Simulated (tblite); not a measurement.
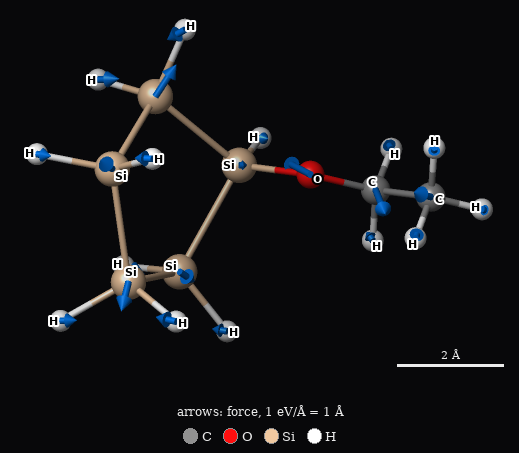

Starting geometry of C2H14OSi5 with the computed forces as blue arrows. Style: ball-and-stick. Shown at a tilt.

All numbers below come from GFN2-xTB geometry optimisation, gas phase (tblite). 

**Is this structure relaxed? If not, where do the atoms go?**

It isn't relaxed: the largest force vector, on the O atom, is 1.30 eV/Å. The final displacements have little in common with the starting forces (cosine between the two patterns 0.19). Over 100 geometry steps the energy falls by 8.61 kcal/mol. The largest move after the best rigid fit is that of an H atom, 0.66 Å. By element the largest moves are H 0.66 Å, O 0.58 Å, C 0.34 Å, Si 0.32 Å. Some distances before and after: O–Si 1.679 → 1.635 Å, Si–Si 2.305 → 2.340 Å, H–Si 1.497 → 1.472 Å, C–O 1.412 → 1.394 Å. Bond angles that change, for instance: O–Si–Si 110.6° → 97.7°, C–O–Si 118.7° → 128.3°, Si–Si–Si 100.6° → 107.9°. Among other motions, torsion angles change about O–Si by about 35°, C–O by about 25°. Cost: 2.8 s on 1 thread of Intel(R) Xeon(R) Processor, with other jobs on the host.
